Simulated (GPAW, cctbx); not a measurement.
## Bonding in BiRh as X-rays see it

Question: by how much does bonding change the X-ray structure factors of BiRh, how firmly does DFT give the change, and what does a routine refinement make of it?

The structure was built from the NiAs structure type, with a starting volume within about 10 % of a database entry's, and then relaxed; it need not be the stable form. All numbers below are calculated.

**1. Relax the structure**

The density hangs on the geometry, so cell and atoms are relaxed first, with the symmetry held. The cutoff is set higher than for the density because stress converges slowly with plane waves.

Settings: GPAW 26.7.0, PBE, 570 eV, 5×5×3 k-points (along the axes of the calculation cell), Fermi–Dirac width 0.1 eV, BFGS to 0.03 eV/Å.

```text
cell
1.0
     4.090300247    0.000000000    0.000000000
    -2.045150124    3.542303923    0.000000000
     0.000000000    0.000000000    6.123743970
Bi Rh
2 2
Direct
0.000000000 0.000000000 0.000000000
0.000000000 0.000000000 0.500000000
0.333333333 0.666666667 0.250000000
0.666666667 0.333333333 0.750000000
```

```console
$ OMP_NUM_THREADS=1 mpirun -n 4 gpaw python run.py > gpaw.log
```

```text
BFGS:    0      -22.870028        1.532859
BFGS:    1      -22.902024        1.385691
BFGS:    2      -23.045727        0.517894
BFGS:    3      -23.089448        0.651551
...
BFGS:   10      -23.498508        0.446446
BFGS:   11      -23.509552        0.260888
BFGS:   12      -23.514993        0.010700
cell  3.4725 3.4725 8.1183  90.00 90.00 120.00
volume 84.779 A^3, largest force 0.000 eV/A, largest stress 0.08 GPa
```

The cell moved far, while the k-mesh and basis were chosen for the start, so the final shape may be somewhat biased.

After 12 steps the volume has changed by -4.5 % and the energy by -0.645 eV; the largest stress left is 0.08 GPa. It took 3 min on 4 cores of Arm Neoverse N1 (shared host), peak memory 1 GiB.

Relaxed structure: P6_3/mmc (no. 194), a = 3.4725 Å, b = 3.4725 Å, c = 8.1183 Å, α = 90.00°, β = 90.00°, γ = 120.00°.

```
atom  mult.    x    y    z
 Bi1      2    0    0    0
 Rh1      2  1/3  2/3  1/4
```

**2. Density and charge transfer**

X-rays see the whole electron density, so the PAW density is rebuilt with its core regions. Subtracting spherical free atoms from the same code cancels the cores and leaves the deformation density Δρ, the part due to bonding.

Settings: PBE, 450 eV, 8×8×3 k-points (along the axes of the calculation cell), Fermi–Dirac width 0.1 eV; primitive cell of 4 atoms.

```console
$ OMP_NUM_THREADS=1 mpirun -n 4 gpaw python run.py > gpaw.log
```

```text
|iter:   1|       0s |  -23.547307 | +0.08 |       |
|iter:   2|       2s |  -23.581524 | -2.03 | -1.54 |
|iter:   3|       4s |  -27.937329 | -0.73 | -1.55 |
...
|iter:   8|      14s |  -23.393195c| -4.98 | -3.35 |
|iter:   9|      16s |  -23.393227c| -5.74 | -3.85 |
|iter:  10|      18s |  -23.393232c| -7.51c| -4.52c|
```

```text
grid (36, 36, 80)  electrons 256.000  moved by bonding 0.668 e
deformation density beyond 0.5 A of the nuclei: max 0.089, min -0.145 e/A^3
atom        x       y       z   Voronoi charge  moment
Bi1    0.0000  0.0000  0.0000      0.156       0.00
Bi2    0.0000  0.0000  0.5000      0.156       0.00
Rh3    0.3333  0.6667  0.2500     -0.156       0.00
Rh4    0.6667  0.3333  0.7500     -0.156       0.00
mean inner potential of superposed free atoms 25.408 V
total magnetic moment 0.000 muB
```

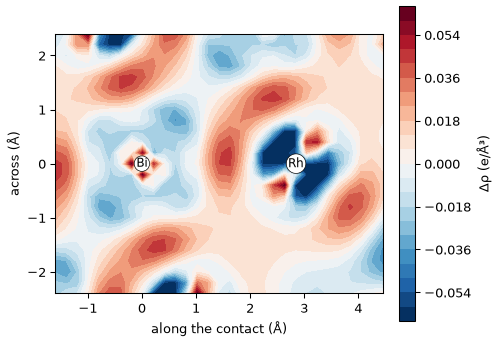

Deformation density in a plane through the shortest contact of the Bi atom at the origin; red gains electrons, blue loses them.

Rh gains most (-0.16 e) and Bi loses most (+0.16 e), as electronegativity suggests. Along the shortest contact from the Bi atom at the map's origin, Bi–Rh at 2.85 Å, Δρ is +0.04 e/Å³ at the midpoint and highest, +0.04, 1.58 Å from Bi (points within 0.5 Å of a nucleus left out): little piles up between the atoms. Point values carry grid noise of about 0.01 e/Å³. The run needed 10 iterations, 29 s.

**3. Structure factors**

The Fourier components of Δρ, added to those of the free atoms, give the static X-ray structure factors; the Mott–Bethe relation turns them into the Fourier components V of the potential that fast electrons feel.

```text
static structure factors of the conventional cell: F in electrons, V (Mott-Bethe) in volts
   h  k  l      d  |F| table  |F| free   |F| DFT   change   |V| free  |V| DFT  change %
   0  0  2  4.0591    72.057    72.008    71.700   -0.308     3.556    3.830      7.7
   1  0  0  3.0073   107.940   107.922   107.858   -0.064     6.395    6.426      0.5
   1  0  1  2.8200    64.800    64.700    64.692   -0.008     5.694    5.697      0.1
   1  0  2  2.4164   174.965   174.856   174.709   -0.148    11.410   11.456      0.4
   0  0  4  2.0296   199.906   199.796   199.367   -0.430    12.517   12.613      0.8
   1  0  3  2.0116    57.751    57.686    57.449   -0.238     4.431    4.483      1.2
   1  1  0  1.7362   189.169   189.123   189.030   -0.093    10.900   10.915      0.1
   1  0  4  1.6823    94.436    94.430    94.489    0.059     4.066    4.056     -0.2
   1  1  2  1.5963    62.837    62.823    62.955    0.132     1.816    1.797     -1.0
   2  0  0  1.5036    91.024    90.996    91.011    0.015     3.668    3.666     -0.1
   2  0  1  1.4785    50.044    50.066    49.948   -0.118     3.294    3.308      0.4
   1  0  5  1.4287    49.149    49.182    49.223    0.041     3.174    3.169     -0.1
   2  0  2  1.4100   145.294   145.289   145.346    0.057     7.063    7.057     -0.1
   0  0  6  1.3530    59.997    59.908    59.792   -0.115     1.593    1.604      0.7
```

The largest X-ray change is -0.43 e on 004, 0.2 % of |F|. For electrons V goes as (Z − F)/g², so a change of F counts against Z − F, which is small at low angle and wherever the atoms' terms cancel: |V| of 002 moves by +7.7 % (3.56 to 3.83 V) against -0.4 % in |F|. The tabulated Hartree–Fock atoms differ from the free DFT atoms by up to 0.11 e, so the choice of reference atom matters too.

**4. The functional ladder**

The same geometry is run with other functionals, to see whether the bonding signal is larger than the spread between approximations. Free atoms are LDA for LDA and PBE otherwise. Any other changed setting is in the row's label.

| run | ΔF 004 (e) | ΔF 002 (e) | ΔF 103 (e) | q(Rh) (e) | moved (e) | time |
| --- | --- | --- | --- | --- | --- | --- |
| PBE | -0.430 | -0.308 | -0.238 | -0.156 | 0.668 | 29 s |
| LDA | -0.443 | -0.304 | -0.242 | -0.153 | 0.658 | 33 s |
| revPBE | -0.417 | -0.313 | -0.230 | -0.158 | 0.667 | 36 s |

At the base's settings ΔF(004) spans -0.443 to -0.417 e, a spread of 6 % of the PBE value; over the three listed reflections the spread is at most 6 %, so sign and size hold across the functionals. Times are from shared hosts.

**5. What a spherical-atom refinement makes of it**

Routine crystallography fits spherical atoms. To see the bias, intensities are simulated from tabulated atoms plus the DFT change ΔF, so that bonding alone can misfit (2590 reflections of the full sphere, merged to the counts below, to 0.5 Å, 1.5 % proportional noise plus counting noise, assumed isotropic U as listed, Δρ smeared by the mean U) and refined with cctbx over different ranges.

```csv
range,data,R1,GooF,U Bi1 (true 0.0055),U Rh1 (true 0.007),largest shift (Å),"Δρ max, min (e/Å³)"
all data,167,0.0028,0.95,0.0055,0.0070,0.0000,"0.40, -0.47"
"low resolution, d > 0.84",43,0.0029,1.08,0.0054,0.0069,0.0000,"0.23, -0.23"
"high order, d < 0.75",110,0.0028,0.90,0.0055,0.0070,0.0000,"0.28, -0.27"
"occupancies free, d > 0.7",69,0.0027,1.00,0.0054,0.0069,0.0000,"0.21, -0.34"
```

With all data GooF is 0.95, so at this noise the bonding hardly shows; the top residual peak, near noise level, lies 1.74 Å from Bi and 1.74 Å from Bi. No U is off by more than 3 s.u. at low resolution. Symmetry fixes every coordinate, so the shifts are zero by construction. With Bi1 held at 1 and the scale free, the other occupancies refine to Rh1 1.000(0.001), within three s.u. of full.

**6. Answer**

Bonding moves 0.67 e in the primitive cell of BiRh and changes the structure factors of the conventional cell in the table above by at most 0.43 e (004, 0.2 %), and among reflections above 2 % of the strongest by up to 0.4 % (002). The shortest bond, Bi–Rh, has Δρ = +0.04 e/Å³ at its midpoint. At the base's settings ΔF(004) spans -0.443 to -0.417 e, a spread of 6 % of the PBE value; over the three listed reflections the spread is at most 6 %, so sign and size hold across the functionals. With all data GooF is 0.95, so at this noise the bonding hardly shows. Limits: static density, frozen cores, no spin–orbit coupling.

[Outputs are excerpts: Python notices, other lines and further rows are left out; steps that failed or that the build refused (PBEsol, TPSS) are not shown.]

[Logs are printed without paths, hosts, clocks, repeated set-up lines and the standing remarks that a program may print on its own settings, such as how far it seeks lower states.]
